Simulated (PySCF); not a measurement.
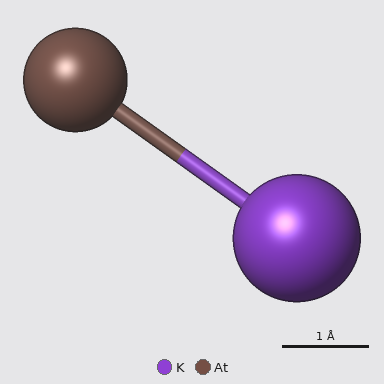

A diatomic species, drawn at its TPSS/def2-SVP bond length. The species is neutral and a spin singlet. Program: PySCF 2.14.0; K def2-SVP, At def2-SVP with ECP60; scalar-relativistic core potentials.

Give the equilibrium distance, the harmonic wavenumber and the dissociation energy to ground-configuration atoms with CCSD/def2-SVP; HF/def2-SVP; M06-L/def2-SVP; PW91/def2-SVP; SCS-MP2/def2-SVP; TPSS/def2-SVP.

The species is KAt.

| level | r_e (Å) | ω_e (cm⁻¹) | D_e (eV) |
| --- | --- | --- | --- |
| CCSD/def2-SVP | 3.217 | 163 | 2.93 |
| HF/def2-SVP | 3.233 | 161 | 2.39 |
| M06-L/def2-SVP | 3.207 | 163 | 3.61 |
| PW91/def2-SVP | 3.162 | 165 | 3.15 |
| SCS-MP2/def2-SVP | 3.218 | 162 | 2.97 |
| TPSS/def2-SVP | 3.176 | 163 | 3.24 |
